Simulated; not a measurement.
# Magnetic state of free-standing triangular Fe monolayer from several starts

Does free-standing triangular Fe monolayer prefer parallel or opposed moments?

Program: an electronic-structure code. Level of theory: PBE; plane-wave spin-polarised DFT, collinear, PAW, relaxation of atoms; PAW set soft_1. Results are calculated unless marked as measured.

In doubt: warnings of the run leave room for a lower electronic state (step 5), so energies may not be the lowest and differences between runs may mislead.

### Step 1. Starting point

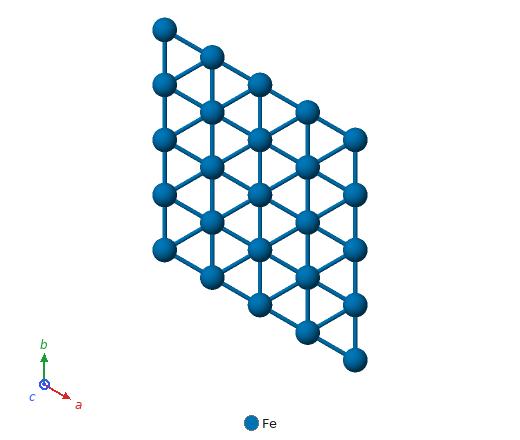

Start, viewed from above; iron blue. 4×4×1 cells are drawn. Some periodic images of atoms are drawn too.

The cell holds 1 atom: 1 Fe. Cell: a = 2.520 Å, b = 2.520 Å, c = 14.000 Å, α = 90.0°, β = 90.0°, γ = 120.0°. model lattice. Vacuum lies along c.

### Step 2. A first, coarse relaxation

Contents of input.yaml:

```yaml
crystal:
  lattice:
    - [2.52, 0.0, 0.0]
    - [-1.26, 2.182384, 0.0]
    - [0.0, 0.0, 14.0]
  atoms:
    - { symbol: Fe, position: [0.0, 0.0, 0.5], spin: 2.8 }
magnetization:
  spin_polarized: true
kpoints:
  mp_grid: { grid: [12, 12, 1] }
hamiltonian:
  xc: pbe
  pseudopotentials: { kind: paw, paw: { folder: soft_1 } }
scf:
  occupations: { method: fermi_dirac, width: 0.05 }
  lower_state_search: "off"
relax:
  adjacent_minimum: "off"
  f_tol: 0.05
  max_steps: 40
```

The run is started by

```console
$ dft run input.yaml --threads 4 --pin off --max-ram 8192MiB --backend cpu --events-out ev --progress --plain --runs-dir out
```

Numbers of over 12 decimals in the logs are rounded to 6 here.

The program printed:

```text
Engine: dft, aarch64-unknown-linux-gnu
Pseudopotentials: kind: paw
Pseudopotential: Fe, paw, valence charge 16, recommended cutoff 420 eV (normal), soft_1/Fe.paw
Functional definition: PBE
  parameter kappa = 0.804
  parameter beta = 0.066725
  exchange = pbe_x(kappa = kappa, mu = beta*pi^2/3)
  correlation = pbe_c(beta = beta)
Crystal: 1 atoms, lattice volume = 76.995 Å³
Basis set: ecut = 420 eV, 1529 PW (Γ), exchange–correlation on 36×36×192 points (8 copies of the dense FFT grid, shifted against one another)
Bands: 14, of which v1, the nominal top of the filled ones, is band 8 counted from 1 (7 counted from 0)
Symmetry: 24 space group operations
Space group: P6/mmm (ITA 191), of the structure as read, at distance tolerance 4.3e-5 Å
Magnetic group: BNS 191.233 (UNI 1463), of the structure as read, at distance tolerance 4.3e-5 Å
k-points: 19 of 144
Non-local potential: Fe, projectors of the file, l = 0: 3, l = 1: 2, l = 2: 3, l = 3: 1
PAW form: soft (Blöchl's): semilocal exchange-correlation on the pseudo side does not see the compensation charge
PAW one-centre angular grid: Fe, 590 points (default); XC on 64 Gauss nodes
Initial density: superposition of atomic densities (neutral atoms: chi_scale 0, normalization atom)
Starting moments: Σ|m| = 2.8 μB on 1 of 1 site
Initial wavefunctions: pseudopotential atomic-orbital guess
Functional: x = pbe(κ = 0.804, μ = 0.219515), c = pbe(β = 0.066725)
SCF iter   1: F=—  HF=-4479.200381 eV  |F-HF|=—  |Δ(HF+E_count)|=         —  Δρ=2.54e-2 (↑2.29e-2 ↓2.54e-2)  dr2=1.89e0  dr2_m=1.46e-1  M=2.847 μB ∫|m|=2.848 μB  β_m=1.00  ethr=3.10e-3  ⟨swp⟩=6.2  Hψ=3065  notcnv=0
preconditioner: auto → LDOS  [metal: Δε(μ)=0.088 eV  Ē_g=8.993 eV  σ=0.050 eV  W_gap=0.41  n_scr=8 (ndim 8)  ℏωp=12.0 eV  f_vac=0.677  D(μ)=1.27/eV (n_scr^D=6)]
spin=Collinear: LDOS preconditioning applied to the charge; magnetization (m = ρ↑ − ρ↓) channel mixes plain (no charge-response kernel on spin).
SCF iter   2: F=—  HF=-4479.034186 eV  |F-HF|=—  |Δ(HF+E_count)|=   1.66e-1  Δρ=1.16e-2 (↑1.16e-2 ↓8.99e-3)  dr2=7.22e-1  dr2_m=1.25e-2  M=2.847 μB ∫|m|=2.868 μB  β_m=1.00  ethr=3.10e-3  ⟨swp⟩=2.6  Hψ=1201  notcnv=0  defer=24
SCF iter   3: F=—  HF=-4478.841084 eV  |F-HF|=—  |Δ(HF+E_count)|=   1.93e-1  Δρ=4.78e-3 (↑3.47e-3 ↓4.78e-3)  dr2=6.96e-2  dr2_m=4.47e-3  M=2.841 μB ∫|m|=2.871 μB  β_m=1.00  ethr=3.10e-3  ⟨swp⟩=3.0  Hψ=888  notcnv=0  defer=24
SCF iter   4: F=—  HF=-4478.861994 eV  |F-HF|=—  |Δ(HF+E_count)|=   2.09e-2  Δρ=3.44e-3 (↑2.58e-3 ↓3.44e-3)  dr2=1.37e-2  dr2_m=1.31e-3  M=2.844 μB ∫|m|=2.890 μB  β_m=1.00  ethr=4.35e-4  ⟨swp⟩=2.4  Hψ=1035  notcnv=0  defer=26
SCF iter   5: F=—  HF=-4478.886447 eV  |F-HF|=—  |Δ(HF+E_count)|=   2.45e-2  Δρ=1.64e-3 (↑1.64e-3 ↓1.06e-3)  dr2=2.74e-3  dr2_m=4.51e-4  M=2.849 μB ∫|m|=2.902 μB  β_m=1.00  ethr=8.55e-5  ⟨swp⟩=3.0  Hψ=960  notcnv=0  defer=27
SCF iter   6: F=—  HF=-4478.892929 eV  |F-HF|=—  |Δ(HF+E_count)|=   6.48e-3  Δρ=7.67e-4 (↑6.41e-4 ↓7.67e-4)  dr2=6.13e-4  dr2_m=1.76e-4  M=2.851 μB ∫|m|=2.910 μB  β_m=0.30  ethr=1.71e-5  ⟨swp⟩=2.2  Hψ=787  notcnv=0  defer=27
Mixer restart at iter 6: flushing history
spin-set hold released at iteration 6 (site moments contracting): the magnetisation degrees of freedom join the quasi-Newton model from the next iteration; the mixer history was flushed
SCF iter   7: F=—  HF=-4478.897627 eV  |F-HF|=—  |Δ(HF+E_count)|=   4.70e-3  Δρ=6.28e-4 (↑5.55e-4 ↓6.28e-4)  dr2=2.66e-4  dr2_m=1.67e-4  M=2.851 μB ∫|m|=2.912 μB  β_m=0.65  ethr=3.83e-6  ⟨swp⟩=2.2  Hψ=720  notcnv=0  defer=27
SCF iter   8: F=—  HF=-4478.902421 eV  |F-HF|=—  |Δ(HF+E_count)|=   4.79e-3  Δρ=4.75e-4 (↑7.83e-5 ↓4.75e-4)  dr2=1.08e-4  dr2_m=5.00e-5  M=2.851 μB ∫|m|=2.919 μB  β_m=0.76  ethr=1.66e-6  ⟨swp⟩=2.0  Hψ=1001  notcnv=0  defer=27
SCF iter   9: F=—  HF=-4478.902439 eV  |F-HF|=—  |Δ(HF+E_count)|=   1.80e-5  Δρ=3.11e-4 (↑3.11e-4 ↓4.88e-5)  dr2=4.41e-5  dr2_m=1.83e-5  M=2.851 μB ∫|m|=2.920 μB  β_m=0.83  ethr=6.78e-7  ⟨swp⟩=2.8  Hψ=943  notcnv=0  defer=27
SCF iter  10: F=—  HF=-4478.902433 eV  |F-HF|=—  |Δ(HF+E_count)|=   5.98e-6  Δρ=6.79e-5 (↑6.79e-5 ↓5.65e-5)  dr2=3.47e-7  dr2_m=2.61e-6  M=2.851 μB ∫|m|=2.921 μB  β_m=0.91  ethr=2.76e-7  ⟨swp⟩=2.7  Hψ=861  notcnv=0  defer=26
SCF iter  11: F=—  HF=-4478.902436 eV  |F-HF|=—  |Δ(HF+E_count)|=   3.22e-6  Δρ=2.36e-5 (↑2.36e-5 ↓1.29e-5)  dr2=1.02e-7  dr2_m=2.12e-7  M=2.851 μB ∫|m|=2.922 μB  β_m=0.89  ethr=6.25e-10  ⟨swp⟩=5.5  Hψ=1678  notcnv=0
SCF iter  12: F=-4478.902436 eV  HF=-4478.902436 eV  |F-HF|=1.25e-9  |Δ(HF+E_count)|=   2.07e-7  Δρ=3.53e-6 (↑3.53e-6 ↓1.84e-6)  dr2=4.86e-9  dr2_m=4.70e-9  M=2.851 μB ∫|m|=2.922 μB  ethr=6.25e-10  ⟨swp⟩=4.5  Hψ=1480  notcnv=0
SCF 1 converged in 12 iterations: F = -4478.902436 eV  dr2 = 4.86e-9
[...]
relax step   1: F+E_penalty+E_count = -4478.90243629 eV  Δ(F+E_penalty+E_count) = +0.000e0 eV  max|allowed force component| = 0.000e0 eV/Å  Δτ_max = 0.0000 Å  (12 SCF iters, accepted)
SCF converged after 12 iterations
Magnetization: 2.8506 μB (9.4253 up, 6.5747 down)
Absolute magnetization: 2.9219 μB (∫|ρ↑−ρ↓|, with the PAW one-centre terms)
Spin contamination: 0.0538 ħ² per cell (⟨S²⟩ above its minimum at these occupations)
Per-site moments (μB) at R_I (Å): [(2.795396, 1.039500)]
Free energy (F): -4478.902436 eV
Harris-Foulkes:  -4478.902436 eV  (|F-HF|=1.25e-9)
Internal energy: -4478.892030 eV  (E = F + TS)
E sigma→0 (E₀):  -4478.897233 eV
Entropy (-TS):   -0.010406 eV (-10.406 meV/atom)
Fermi energy:    -1.024384 eV
--- Per-component energies (eV) ---
  E_band       = -522.761367
  E_kinetic    = 326.756740
  E_local      = -10202.428149  (includes V_loc(G=0)·N_el)
  E_nonlocal   = 294.058587
  E_hartree    = 4763.678868
  E_xc         = -107.617532
  E_vxc        = -137.959575  (∫ρ·V_xc dr)
  E_paw        = -1385.049580  (= ΣΔE_a)
  E_vpaw       = -330.548548  (= ΣTr[D̂ρ^β])
  E_aug_tail   = -0.001076  (compensation charges beyond the density's cutoff)
  E_ewald      = 1831.710111
  E_smearing   = -0.010406  (= −TS)
  E_closure    = 0.000000  (closes the sum)
  Σ components = -4478.902436   (vs F -4478.902436, Δ=0.00e0)
--- Forces (eV/Å), atoms counted from 1 ---
  atom   1  Fe    -0.00000000    -0.00000000     0.00000000
  max |Σ_I F_I| component: 7.41e-28 eV/Å
--- Relaxed structure (1 steps of the walk, 1 accepted, 0 SCFs on fresh bases) ---
  F+E_penalty+E_count = -4478.90243629 eV   max|allowed force component| = 0.000e0 eV/Å
  atoms:
    - { symbol: Fe, position: [0.0, 0.0, 0.500000] }
```

It took 1.2 s on 4 threads of Arm Neoverse V2, shared host; peak memory 0.31 GiB.

The forces vanish from the start, and no atom moves.

### Step 3. Relaxation

input.yaml, the sections that differ from step 2:

```yaml
crystal:
  lattice:
    - [2.51999999, 0.0, 0.0]
    - [-1.25999999, 2.18238401, 0.0]
    - [0.0, 0.0, 14.0]
  atoms:
    - { symbol: Fe, position: [0.0, 0.0, 0.5], spin: 2.8 }
kpoints:
  mp_grid: { grid: [16, 16, 1] }
relax:
  adjacent_minimum: "off"
  f_tol: 0.01
  max_steps: 60
# magnetization, hamiltonian, scf: as in step 2
```

The program printed:

```text
[...]
Crystal: 1 atoms, lattice volume = 76.995 Å³
Basis set: ecut = 420 eV, 1529 PW (Γ), exchange–correlation on 36×36×192 points (8 copies of the dense FFT grid, shifted against one another)
Bands: 14, of which v1, the nominal top of the filled ones, is band 8 counted from 1 (7 counted from 0)
Symmetry: 24 space group operations
[...]
k-points: 30 of 256
[...]
Starting moments: Σ|m| = 2.8 μB on 1 of 1 site
[...]
SCF iter   1: F=—  HF=-4479.185422 eV  |F-HF|=—  |Δ(HF+E_count)|=         —  Δρ=2.47e-2 (↑2.46e-2 ↓2.47e-2)  dr2=1.86e0  dr2_m=1.71e-1  M=2.941 μB ∫|m|=2.942 μB  β_m=1.00  ethr=3.10e-3  ⟨swp⟩=6.3  Hψ=4854  notcnv=0
[...]
SCF iter  13: F=-4478.889407 eV  HF=-4478.889407 eV  |F-HF|=4.82e-8  |Δ(HF+E_count)|=   5.59e-7  Δρ=6.82e-6 (↑1.51e-6 ↓6.82e-6)  dr2=2.07e-8  dr2_m=6.67e-9  M=2.963 μB ∫|m|=3.005 μB  ethr=6.25e-10  ⟨swp⟩=3.8  Hψ=2928  notcnv=0
SCF 1 converged in 13 iterations: F = -4478.889407 eV  dr2 = 2.07e-8
[...]
relax step   1: F+E_penalty+E_count = -4478.88940695 eV  Δ(F+E_penalty+E_count) = +0.000e0 eV  max|allowed force component| = 0.000e0 eV/Å  Δτ_max = 0.0000 Å  (13 SCF iters, accepted)
SCF converged after 13 iterations
Magnetization: 2.9629 μB (9.4815 up, 6.5185 down)
Absolute magnetization: 3.0052 μB (∫|ρ↑−ρ↓|, with the PAW one-centre terms)
[...]
Per-site moments (μB) at R_I (Å): [(2.876413, 1.039500)]
Free energy (F): -4478.889407 eV
[...]
Internal energy: -4478.875086 eV  (E = F + TS)
E sigma→0 (E₀):  -4478.882246 eV
Entropy (-TS):   -0.014321 eV (-14.321 meV/atom)
Fermi energy:    -1.027264 eV
[...]
--- Relaxed structure (1 steps of the walk, 1 accepted, 0 SCFs on fresh bases) ---
  F+E_penalty+E_count = -4478.88940695 eV   max|allowed force component| = 0.000e0 eV/Å
  atoms:
    - { symbol: Fe, position: [0.0, 0.0, 0.500000] }
```

Elapsed: 1.2 s, on 4 threads; peak memory 0.33 GiB.

The forces vanish from the start, and no atom moves.

### Step 4. Run 1 (ferro +)

The first start has every moment pointing the same way.

input.yaml, the sections that differ from step 3:

```yaml
scf:
  occupations: { method: fermi_dirac, width: 0.05 }
checkpoint:
  write: ground.run
  compress: false
  write_wavefunctions: false
  write_every: 100000
# crystal, magnetization, kpoints, hamiltonian: as in step 3
# relax: removed
```

The program printed:

```text
[...]
Crystal: 1 atoms, lattice volume = 76.995 Å³
Basis set: ecut = 420 eV, 1529 PW (Γ)
Bands: 14, of which v1, the nominal top of the filled ones, is band 8 counted from 1 (7 counted from 0)
Symmetry: 24 space group operations
[...]
k-points: 30 of 256
[...]
Starting moments: Σ|m| = 2.8 μB on 1 of 1 site
[...]
SCF iter   1: F=—  HF=-4478.490833 eV  |F-HF|=—  |Δ(HF+E_count)|=         —  Δρ=2.71e-2 (↑1.78e-2 ↓2.71e-2)  dr2=7.14e-1  dr2_m=2.93e-1  M=2.981 μB ∫|m|=2.984 μB  β_m=0.30  ethr=3.10e-3  ⟨swp⟩=6.2  Hψ=4831  notcnv=0
[...]
SCF iter  10: F=-4478.889398 eV  HF=-4478.889398 eV  |F-HF|=3.32e-9  |Δ(HF+E_count)|=   4.72e-9  Δρ=6.02e-7 (↑5.32e-7 ↓6.02e-7)  dr2=2.74e-10  dr2_m=1.68e-10  M=2.963 μB ∫|m|=3.005 μB  ethr=2.50e-11  ⟨swp⟩=1.2  Hψ=2314  notcnv=0
SCF 1 converged in 10 iterations: F = -4478.889398 eV  dr2 = 2.74e-10
[...]
SCF converged after 10 iterations
an eigenvalue changed by more than its tolerance at an iteration that met the thresholds in force, so the SCF went on 1 time: the last check found none over its tolerance
Magnetization: 2.9629 μB (9.4815 up, 6.5185 down)
Absolute magnetization: 3.0052 μB (∫|ρ↑−ρ↓|, with the PAW one-centre terms)
[...]
Per-site moments (μB) at R_I (Å): [(2.876382, 1.039500)]
Free energy (F): -4478.889398 eV
[...]
Internal energy: -4478.875075 eV  (E = F + TS)
E sigma→0 (E₀):  -4478.882236 eV
Entropy (-TS):   -0.014322 eV (-14.322 meV/atom)
Fermi energy:    -1.027424 eV
[...]
```

The job ended after 1.1 s (4 threads; peak memory 0.32 GiB; 3.7 s of CPU time).

In the SCF lines HF is the Harris–Foulkes energy and dr2 the Hartree energy of the density residual, in eV; the loop may stop once dr2 is under the threshold and the program's other checks hold. Hψ counts applications of the Hamiltonian.

Site moment by atom:

| atom | site moment (μB) |
| --- | --- |
| Fe1 | 2.88 |

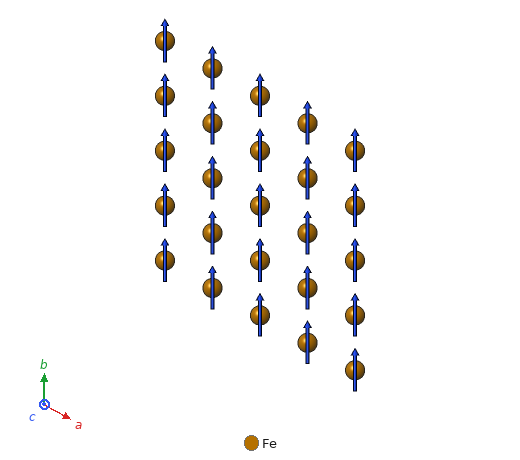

Site moment as arrows, the longest 2.88 μB. Up and down stand for the sign. Arrows give size and sign along the axis of quantisation, drawn up and down the page. 4×4×1 cells are drawn. Some periodic images of atoms are drawn too.

The run ends ferromagnetic, with moments up to 2.88 μB.

### Step 5. Start 2: antiferro q=(0,1/2,0) +−

Wavevectors q are in fractions of the reciprocal vectors of the first cell as typed.

Now an order with opposed moments, at the same cutoff and smearing.

The cell is doubled to 2 atoms to hold this order.

input.yaml, the sections that differ from step 4:

```yaml
crystal:
  lattice:
    - [2.51999999, 0.0, 0.0]
    - [-2.51999998, 4.36476802, 0.0]
    - [0.0, 0.0, 14.0]
  atoms:
    - { symbol: Fe, position: [0.0, 0.0, 0.5], spin: 2.8 }
    - { symbol: Fe, position: [0.0, 0.5, 0.5], spin: -2.8 }
kpoints:
  mp_grid: { grid: [16, 8, 1] }
# magnetization, hamiltonian, scf, checkpoint: as in step 4
```

The program printed:

```text
[...]
Crystal: 2 atoms, lattice volume = 153.989 Å³
Basis set: ecut = 420 eV, 3053 PW (Γ)
Bands: 23, of which v1, the nominal top of the filled ones, is band 16 counted from 1 (15 counted from 0)
Symmetry: 8 space group operations
[...]
k-points: 41 of 128
[...]
Starting moments: Σ|m| = 5.6 μB on 2 of 2 sites
Starting magnetic order: antiferromagnet; a translation exchanges its spin sublattices: spin-degenerate at every k-point
[...]
SCF iter   1: F=—  HF=-8956.904639 eV  |F-HF|=—  |Δ(HF+E_count)|=         —  Δρ=2.08e-2 (↑2.08e-2 ↓2.08e-2)  dr2=1.55e0  dr2_m=3.90e-1  M=0.000 μB ∫|m|=5.890 μB  β_m=0.30  ethr=3.10e-3  ⟨swp⟩=8.0  Hψ=4924  notcnv=0  defer=2
[...]
SCF iter  10: F=-8957.480320 eV  HF=-8957.480320 eV  |F-HF|=2.31e-9  |Δ(HF+E_count)|=   5.22e-6  Δρ=1.00e-6 (↑9.95e-7 ↓1.00e-6)  dr2=3.75e-9  dr2_m=4.04e-10  M=0.000 μB ∫|m|=5.751 μB  ethr=1.04e-10  ⟨swp⟩=1.0  Hψ=3085  notcnv=0
SCF 1 converged in 10 iterations: F = -8957.480320 eV  dr2 = 3.75e-9
[...]
WARN: an SCF from ferromagnetic starting moments (-2.80, -2.80 Bohr magnetons, atom by atom) was not made, by what the run has read of turns of its moments that order reads lower: the deck asks for what bars it, or types moments that do (magnetization.spin_polarized, in the input reference, names some of the keys), or the run goes by scf.lower_state_search: light, the default, which as a rule tries one only behind a  [...]
SCF converged after 10 iterations
Magnetization: 0.0000 μB (16.0000 up, 16.0000 down)
Absolute magnetization: 5.7505 μB (∫|ρ↑−ρ↓|, with the PAW one-centre terms)
[...]
Per-site moments (μB) at R_I (Å): [(2.659422, 1.039500), (-2.659422, 1.039500)]
Free energy (F): -8957.480320 eV
[...]
Internal energy: -8957.454507 eV  (E = F + TS)
E sigma→0 (E₀):  -8957.467413 eV
Entropy (-TS):   -0.025813 eV (-12.906 meV/atom)
Fermi energy:    -0.982325 eV
[...]
```

Elapsed: 2.8 s, on 4 threads; peak memory 0.53 GiB.

Site moment by atom:

| atom | site moment (μB) |
| --- | --- |
| Fe1 | 2.66 |
| Fe2 | -2.66 |

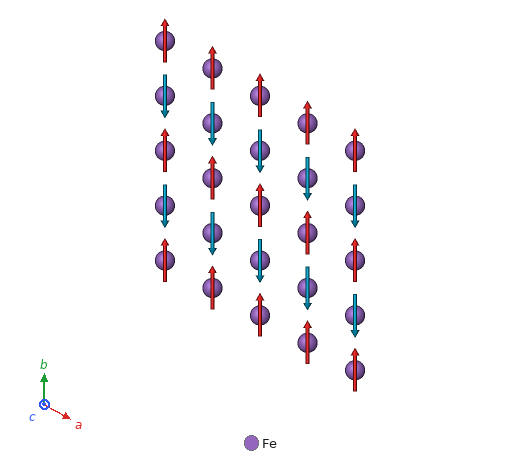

Site moment as arrows, the longest 2.66 μB. Up and down stand for the sign. Arrows give size and sign along the axis of quantisation, drawn up and down the page. The two directions have two colours. 4×2×1 cells are drawn. Some periodic images of atoms are drawn too.

The run ends antiferromagnetic, with moments up to 2.66 μB, 149 meV an atom above the first run in free energy.

### Step 6. Ranking

Lowest of the starts tried; no proof of the ground state. Ranking, by row:

| typed order | final state | order kept | energy over the lowest (meV an atom) | energy (meV a magnetic atom) | largest moment (μB) | net moment (μB a cell) | atoms |
| --- | --- | --- | --- | --- | --- | --- | --- |
| ferro + | ferromagnetic | yes | 0 | 0 | 2.876 | 2.963 | 1 |
| antiferro q=(0,1/2,0) +- | antiferromagnetic | yes | 149.2 | 149.2 | 2.659 | 0 | 2 |

### Step 7. What came out

- lowest state found: ferromagnetic (typed ferro +)
- largest site moment in that state: 2.88 μB
- net moment a cell in that state: 2.96 μB
- next state: antiferromagnetic, 149 meV a magnetic atom higher

**Reading.** Of the runs that finished, the ferromagnetic state from the start «ferro +» lies lowest, with moments up to 2.88 μB, 149 meV a magnetic atom below the next, an antiferromagnetic state. A coupling run on the lowest state with moments reads a negative rotation (-7.2 meV a cell at q = (0.00, 0.30, 0.00) of its cell, a point of a coarse mesh), so another order, collinear or not, may lie lower; for orders in the ranking the self-consistent energies outweigh this reading.

To bear in mind: Only free energies at a smearing of 0.05 eV are compared; with states at the Fermi level the differences shift at zero width. Only 2 distinct collinear end states were compared; further patterns, canted and longer-period orders are not in the ranking.

[Logs and program files are shortened in this print: banners, set-up blocks, solver, clock and traceback lines can be left out without a mark of their own.]

[Logs are printed without paths, hosts, clocks, repeated set-up lines and the standing remarks that a program may print on its own settings, such as how far it seeks lower states.]

[Hosts, paths, dates, database ids (printed as entryN), source tags and the programs' standing remarks are cut or masked in the printed files.]

[Where a cell is said to come from a database of computed structures, the database is the Materials Project.]
